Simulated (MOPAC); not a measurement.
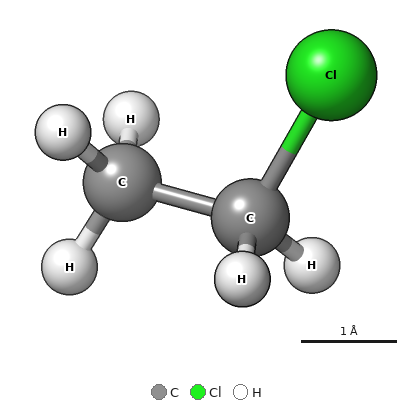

The structure as given in the input (ball-and-stick view, seen at a tilt).

**Run report: C$_{2}$H$_{5}$Cl, frequency calculation (part 1 of 2)**

- system: C$_{2}$H$_{5}$Cl
- method: PM6, closed shell (MOPAC 23.2.5)

The geometry was optimised with PM6.

**The input (c2h5cl.mop)**
```
PM6 FORCE THERMO(298,398,100) AUX(PRECISION=9) THREADS=1
PM6 frequencies
CCCl
C -0.428070 1 0.581917 1 -0.309330 1
C 0.268343 1 -0.643566 1 0.233894 1
Cl 1.861166 1 -0.156823 1 0.921170 1
H -1.407016 1 0.328790 1 -0.737385 1
H 0.161343 1 1.070164 1 -1.098590 1
H -0.594622 1 1.336970 1 0.472284 1
H 0.472740 1 -1.395359 1 -0.550920 1
H -0.300854 1 -1.124999 1 1.050674 1
```

Launched with:
```bash
mopac c2h5cl.mop
```

**The program's output**
```
MOPAC v23.2.5
PM6 CALCULATION RESULTS

 *  PM6        - The PM6 Hamiltonian to be used
 *  FORCE      - FORCE CALCULATION SPECIFIED
 *  THREADS=1  - MULTI-THREADING NOT USED
 *  AUX        - OUTPUT AUXILIARY INFORMATION
 *  THERMO     - THERMODYNAMIC QUANTITIES TO BE CALCULATED
PM6 FORCE THERMO(298,398,100) AUX(PRECISION=9) THREADS=1
 PM6 frequencies
 CCCl
   ATOM   CHEMICAL          X               Y               Z
  NUMBER   SYMBOL      (ANGSTROMS)     (ANGSTROMS)     (ANGSTROMS)

     1       C         -0.42807000  *   0.58191700  *  -0.30933000  *
     2       C          0.26834300  *  -0.64356600  *   0.23389400  *
     3      Cl          1.86116600  *  -0.15682300  *   0.92117000  *
     4       H         -1.40701600  *   0.32879000  *  -0.73738500  *
     5       H          0.16134300  *   1.07016400  *  -1.09859000  *
     6       H         -0.59462200  *   1.33697000  *   0.47228400  *
     7       H          0.47274000  *  -1.39535900  *  -0.55092000  *
     8       H         -0.30085400  *  -1.12499900  *   1.05067400  *

          CARTESIAN COORDINATES

    NO.       ATOM           X           Y           Z

     1         C         -0.4281      0.5819     -0.3093
     2         C          0.2683     -0.6436      0.2339
     3        Cl          1.8612     -0.1568      0.9212
     4         H         -1.4070      0.3288     -0.7374
     5         H          0.1613      1.0702     -1.0986
     6         H         -0.5946      1.3370      0.4723
     7         H          0.4727     -1.3954     -0.5509
     8         H         -0.3009     -1.1250      1.0507

           Empirical Formula: C2 H5 Cl  =     8 atoms

      MOLECULAR POINT GROUP   :   Cs

      RHF CALCULATION, NO. OF DOUBLY OCCUPIED LEVELS = 10

          HEAT OF FORMATION =     -23.869548 KCALS/MOLE

          CARTESIAN COORDINATE DERIVATIVES

   NUMBER  ATOM         X            Y            Z

     1       C     -0.003701     0.005390     0.002551
     2       C      0.020380    -0.018396    -0.007476
     3      Cl     -0.003609     0.003878     0.007669
     4       H      0.006886     0.018541     0.003744
     5       H     -0.005333    -0.009949    -0.013561
     6       H     -0.009566    -0.001560     0.011957
     7       H     -0.001537    -0.000830     0.013354
     8       H     -0.003520     0.002925    -0.018237

 DIPOLE           X         Y         Z       TOTAL
 POINT-CHG.    -1.022    -2.215     0.000     2.440
 HYBRID         0.006     0.172    -0.000     0.172
 SUM           -1.016    -2.043     0.000     2.282

          GRADIENT NORM =   0.04934

          MOLECULAR WEIGHT =   64.51

          ROTATIONAL CONSTANTS IN CM(-1)

          A =    1.00985522   B =    0.18543582   C =    0.16657049

           PRINCIPAL MOMENTS OF INERTIA IN UNITS OF 10**(-40)*GRAM-CM**2

          A =       27.7196   B =      150.9565   C =      168.0535

          ORIENTATION OF MOLECULE IN FORCE CALCULATION

    NO.       ATOM         X         Y         Z

     1          C      -1.4751   -0.9211   -0.0000
     2          C       0.0355   -0.9211   -0.0000
     3         Cl       0.6221    0.7825   -0.0000
     4          H      -1.8750   -1.9437    0.0019
     5          H      -1.8833   -0.4084   -0.8827
     6          H      -1.8833   -0.4052    0.8809
     7          H       0.4574   -1.4067   -0.8995
     8          H       0.4574   -1.4066    0.8996

    FIRST DERIVATIVES WILL BE USED IN THE CALCULATION OF SECOND DERIVATIVES

          ESTIMATED TIME TO COMPLETE CALCULATION =        0.00 SECONDS

    FOR POINT-GROUP Cs   THERE ARE   2 UNIQUE SYMMETRY FUNCTIONS.

 STEP:   1 TIME =     0.01 SECS, INTEGRAL =      0.01 TIME LEFT: 172799.99
 STEP:   2 TIME =     0.01 SECS, INTEGRAL =      0.02 TIME LEFT: 172799.98
 STEP:   3 TIME =     0.00 SECS, INTEGRAL =      0.02 TIME LEFT: 172799.98
 STEP:   4 TIME =     0.01 SECS, INTEGRAL =      0.02 TIME LEFT: 172799.98
 STEP:   5 TIME =     0.01 SECS, INTEGRAL =      0.03 TIME LEFT: 172799.97
 STEP:   6 TIME =     0.01 SECS, INTEGRAL =      0.04 TIME LEFT: 172799.96
 STEP:   7 TIME =     0.00 SECS, INTEGRAL =      0.04 TIME LEFT: 172799.96
 STEP:   8 TIME =     0.01 SECS, INTEGRAL =      0.05 TIME LEFT: 172799.95
 STEP:   9 TIME =     0.01 SECS, INTEGRAL =      0.05 TIME LEFT: 172799.95
 STEP:  10 TIME =     0.00 SECS, INTEGRAL =      0.05 TIME LEFT: 172799.95
 STEP:  11 TIME =     0.01 SECS, INTEGRAL =      0.06 TIME LEFT: 172799.94
 STEP:  12 TIME =     0.01 SECS, INTEGRAL =      0.07 TIME LEFT: 172799.93
 STEP:  13 TIME =     0.00 SECS, INTEGRAL =      0.07 TIME LEFT: 172799.93
 STEP:  14 TIME =     0.01 SECS, INTEGRAL =      0.08 TIME LEFT: 172799.92
 STEP:  15 TIME =     0.00 SECS, INTEGRAL =      0.08 TIME LEFT: 172799.92
 STEP:  16                       INTEGRAL =      0.08 TIME LEFT: 172799.92
 STEP:  17                       INTEGRAL =      0.08 TIME LEFT: 172799.92
 STEP:  18                       INTEGRAL =      0.08 TIME LEFT: 172799.92
 STEP:  19 TIME =     0.01 SECS, INTEGRAL =      0.09 TIME LEFT: 172799.91
 STEP:  20 TIME =     0.01 SECS, INTEGRAL =      0.09 TIME LEFT: 172799.91
 STEP:  21 TIME =     0.00 SECS, INTEGRAL =      0.09 TIME LEFT: 172799.91
 STEP:  22                       INTEGRAL =      0.09 TIME LEFT: 172799.91
 STEP:  23                       INTEGRAL =      0.09 TIME LEFT: 172799.91
 STEP:  24                       INTEGRAL =      0.09 TIME LEFT: 172799.91

(To convert to Hartree/Bohr^2, multiply by (10^(-21) x N x a0^2)/(4.184 x 627.51) =  0.0642)

           FORCE MATRIX IN MILLIDYNES/ANGSTROM

                  C  1       C  2      Cl  3       H  4       H  5       H  6
 ------------------------------------------------------------------------------
     C    1  11.665096
     C    2   3.748316  10.507367
    Cl    3   0.835638   2.176287   3.817883
     H    4   3.465725   0.617320   0.056675   4.222179
     H    5   3.482196   0.636960   0.032373   0.435471   4.234742
     H    6   3.482282   0.636503   0.032277   0.435714   0.437064   4.234742
     H    7   0.602196   3.390316   0.627709   0.016114   0.017825   0.052104
     H    8   0.602370   3.390860   0.627284   0.016002   0.052263   0.017663

                  H  7       H  8
 ------------------------------
     H    7   4.154935
     H    8   0.422648   4.154935

          HEAT OF FORMATION =     -23.869548 KCALS/MOLE

          ZERO POINT ENERGY      37.643 KCAL/MOL

           NORMAL COORDINATE ANALYSIS (Total motion = 1 Angstrom)

   Root No.       1         2         3         4         5         6         7         8

                 1 A"      1 A'      2 A'      2 A"      3 A"      3 A'      4 A"      4 A'

                 181.6     354.6     708.0     818.8    1027.8    1033.4    1138.7    1171.2

           1    0.0000    0.0669    0.0318   -0.0000    0.0000    0.0114    0.0000   -0.1306
           2   -0.0000    0.0936    0.0401    0.0000   -0.0000    0.0602   -0.0000    0.0160
           3    0.0027    0.0000   -0.0000    0.0115   -0.0341   -0.0000   -0.0535   -0.0000
           4    0.0000    0.0661    0.0336   -0.0000    0.0000   -0.0062    0.0000    0.1313
           5   -0.0000   -0.0558    0.1944   -0.0000    0.0000   -0.0505    0.0000   -0.0083
           6   -0.0329   -0.0000    0.0000    0.0486    0.0443    0.0000    0.0370    0.0000
           7   -0.0000   -0.0539   -0.0260    0.0000   -0.0000   -0.0002   -0.0000    0.0005
           8    0.0000   -0.0224   -0.0794   -0.0000    0.0000    0.0095    0.0000   -0.0004
           9    0.0122   -0.0000    0.0000   -0.0065   -0.0072    0.0000    0.0027    0.0000
          10    0.0000   -0.0719    0.2795   -0.0000   -0.0000    0.3311    0.0000   -0.0549
          11   -0.0000    0.1521   -0.0632    0.0000   -0.0000   -0.0933   -0.0000   -0.0021
          12    0.2909    0.0000   -0.0000   -0.0797    0.0790   -0.0000    0.0696   -0.0000
          13   -0.0186    0.1341   -0.0728    0.1575   -0.1519   -0.1339   -0.1550   -0.1592
          14   -0.2331    0.1527   -0.0620   -0.0053    0.0083   -0.0909    0.0151   -0.0173
          15   -0.1229    0.0002   -0.0036   -0.0773    0.0588   -0.0061    0.0441    0.0154
          16    0.0186    0.1341   -0.0728   -0.1575    0.1519   -0.1339    0.1550   -0.1592
          17    0.2331    0.1527   -0.0620    0.0053   -0.0083   -0.0908   -0.0151   -0.0173
          18   -0.1229   -0.0002    0.0036   -0.0773    0.0588    0.0060    0.0441   -0.0154
          19   -0.0205    0.0571    0.0015   -0.1556    0.1144   -0.0583   -0.2329    0.1733
          20    0.0272   -0.0597    0.0934    0.1512    0.2252   -0.0876   -0.1046   -0.0215
          21   -0.0570    0.0015    0.0172   -0.1269   -0.0323   -0.0014   -0.0276    0.0428
          22    0.0205    0.0572    0.0015    0.1556   -0.1144   -0.0584    0.2329    0.1733
          23   -0.0272   -0.0597    0.0935   -0.1512   -0.2251   -0.0876    0.1046   -0.0215
          24   -0.0570   -0.0015   -0.0172   -0.1269   -0.0323    0.0015   -0.0276   -0.0428

   Root No.       9        10        11        12        13        14        15        16

                 5 A'      5 A"      6 A'      7 A'      8 A'      6 A"      9 A'      7 A"

                1239.0    1246.5    1250.0    1284.1    1335.1    2653.5    2690.7    2692.1

           1    0.0055   -0.0000    0.0020    0.0173   -0.0657    0.0000   -0.0006   -0.0000
           2    0.0146    0.0000   -0.0401    0.0052   -0.0025   -0.0000   -0.0422    0.0000
           3   -0.0000   -0.0322   -0.0000   -0.0000   -0.0000    0.0124   -0.0000   -0.0421
           4   -0.0280   -0.0000    0.0068   -0.0712   -0.0051    0.0000   -0.0041   -0.0000
           5   -0.0435    0.0000    0.0039    0.0114   -0.0030   -0.0000    0.0024   -0.0000
           6    0.0000   -0.0061    0.0000    0.0000    0.0000   -0.0424    0.0000   -0.0157
           7    0.0003    0.0000   -0.0001    0.0015    0.0003   -0.0000    0.0002    0.0000
           8   -0.0086   -0.0000    0.0013    0.0002    0.0002    0.0000    0.0003   -0.0000
           9    0.0000   -0.0001    0.0000    0.0000   -0.0000   -0.0004    0.0000   -0.0002
          10    0.0690   -0.0000    0.1317    0.0242    0.2583    0.0000    0.1618   -0.0000
          11   -0.0167    0.0000   -0.0707   -0.0032   -0.1216   -0.0000    0.3734   -0.0000
          12   -0.0000    0.3935   -0.0000   -0.0000    0.0000    0.0071   -0.0000   -0.0205
          13   -0.0570    0.1627   -0.0746   -0.0248    0.2621   -0.0466   -0.0814    0.1414
          14    0.0277    0.2160    0.2671    0.0191    0.0768    0.0574    0.0759   -0.1669
          15    0.0343    0.0342    0.2024    0.0188   -0.0997   -0.0923   -0.1678    0.2685
          16   -0.0570   -0.1627   -0.0746   -0.0248    0.2621    0.0466   -0.0814   -0.1414
          17    0.0277   -0.2160    0.2671    0.0191    0.0768   -0.0574    0.0759    0.1669
          18   -0.0344    0.0342   -0.2025   -0.0188    0.0996   -0.0923    0.1678    0.2684
          19    0.1509    0.0109   -0.0424    0.3075    0.0252   -0.1444    0.0259   -0.0486
          20    0.3050   -0.0036   -0.0386   -0.1192    0.0140    0.1627   -0.0312    0.0527
          21   -0.0992   -0.0003   -0.0016    0.2358    0.0101    0.2750   -0.0589    0.0893
          22    0.1509   -0.0109   -0.0424    0.3075    0.0252    0.1444    0.0259    0.0486
          23    0.3050    0.0036   -0.0385   -0.1192    0.0140   -0.1627   -0.0312   -0.0528
          24    0.0993   -0.0003    0.0016   -0.2358   -0.0100    0.2750    0.0589    0.0893

   Root No.      17        18

                10 A'     11 A'

                2719.9    2786.3

           1   -0.0020   -0.0239
           2    0.0100    0.0010
           3    0.0000    0.0000
           4   -0.0218   -0.0061
           5    0.0250    0.0009
           6    0.0000   -0.0001
           7    0.0001    0.0000
           8    0.0012    0.0002
           9   -0.0000    0.0000
          10   -0.0447    0.1071
          11   -0.1029    0.2799
          12    0.0000   -0.0000
          13    0.0105    0.1143
          14   -0.0056   -0.1451
          15    0.0174    0.2516
          16    0.0105    0.1144
          17   -0.0056   -0.1452
          18   -0.0174   -0.2515
          19    0.1510    0.0099
          20   -0.1717   -0.0092
          21   -0.3289   -0.0185
          22    0.1510    0.0100
          23   -0.1717   -0.0093
          24    0.3289    0.0183

           MASS-WEIGHTED COORDINATE ANALYSIS (NORMAL COORDINATES)

   Root No.       1         2         3         4         5         6         7         8

                 1 A"      1 A'      2 A'      2 A"      3 A"      3 A'      4 A"      4 A'

                 181.6     354.6     708.0     818.8    1027.8    1033.4    1138.7    1171.2

           1    0.0000    0.3296    0.1185   -0.0000    0.0000    0.0754    0.0000   -0.6182
           2   -0.0000    0.4608    0.1493    0.0001   -0.0001    0.3986   -0.0001    0.0759
           3    0.0189    0.0001   -0.0001    0.0832   -0.2466   -0.0002   -0.3771   -0.0000
           4    0.0000    0.3254    0.1250   -0.0000    0.0000   -0.0409    0.0000    0.6213
           5   -0.0000   -0.2750    0.7240   -0.0000    0.0000   -0.3343    0.0000   -0.0392
           6   -0.2269   -0.0000    0.0001    0.3535    0.3199    0.0002    0.2605    0.0000
           7   -0.0000   -0.4560   -0.1666    0.0000   -0.0000   -0.0028   -0.0000    0.0043
           8    0.0000   -0.1895   -0.5082   -0.0000    0.0000    0.1082    0.0000   -0.0029
           9    0.1442   -0.0000    0.0000   -0.0809   -0.0893    0.0000    0.0324    0.0000
          10    0.0000   -0.1025    0.3015   -0.0000   -0.0000    0.6352    0.0000   -0.0752
          11   -0.0000    0.2171   -0.0681    0.0000   -0.0000   -0.1790   -0.0000   -0.0029
          12    0.5804    0.0000   -0.0000   -0.1678    0.1653   -0.0000    0.1422   -0.0000
          13   -0.0372    0.1913   -0.0785    0.3315   -0.3181   -0.2569   -0.3166   -0.2183
          14   -0.4650    0.2179   -0.0669   -0.0111    0.0174   -0.1744    0.0309   -0.0237
          15   -0.2451    0.0003   -0.0039   -0.1628    0.1232   -0.0117    0.0902    0.0211
          16    0.0372    0.1914   -0.0785   -0.3315    0.3181   -0.2570    0.3166   -0.2183
          17    0.4650    0.2178   -0.0669    0.0111   -0.0174   -0.1743   -0.0309   -0.0237
          18   -0.2451   -0.0003    0.0039   -0.1628    0.1232    0.0115    0.0902   -0.0211
          19   -0.0408    0.0815    0.0016   -0.3276    0.2396   -0.1119   -0.4757    0.2376
          20    0.0544   -0.0852    0.1008    0.3184    0.4714   -0.1681   -0.2136   -0.0295
          21   -0.1138    0.0022    0.0186   -0.2673   -0.0676   -0.0027   -0.0563    0.0587
          22    0.0408    0.0816    0.0016    0.3276   -0.2395   -0.1121    0.4757    0.2376
          23   -0.0544   -0.0852    0.1008   -0.3184   -0.4714   -0.1680    0.2136   -0.0295
          24   -0.1138   -0.0022   -0.0185   -0.2673   -0.0676    0.0029   -0.0563   -0.0587

   Root No.       9        10        11        12        13        14        15        16

                 5 A'      5 A"      6 A'      7 A'      8 A'      6 A"      9 A'      7 A"

                1239.0    1246.5    1250.0    1284.1    1335.1    2653.5    2690.7    2692.1
```

The MOPAC run behind this (8 atoms in its input) took 0.14 s (wall time) on one thread of Arm Neoverse N1. The host was shared with other jobs, which can slow a run.
